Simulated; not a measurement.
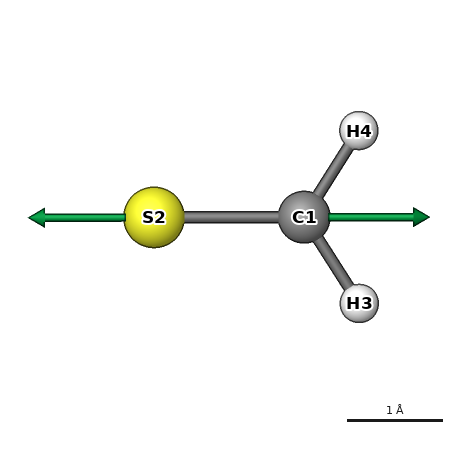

Arrows show the forces on the atoms, 0.3 Å of arrow for 1 eV/Å; forces under a tenth of the largest aren't drawn. Charge 0, triplet. Level of theory: U-MP2 (6 frozen)/def2-SVP.

Question: Which bond do the forces act along most?

Answer: C1–S2, now 1.594 Å: the forces push its atoms apart, so a first step downhill lengthens it.

List the force components in the frame of the picture (x right, y up, z towards the viewer), in eV/Å.

```csv
atom,Fx,Fy,Fz
C1,3.62,0.00,−0.05
S2,−3.49,−0.01,0.05
H3,−0.07,−0.23,−0.01
H4,−0.06,0.24,0.01
```

The spin state was imposed, and no run here compares it with a lower spin, which may lie lower.
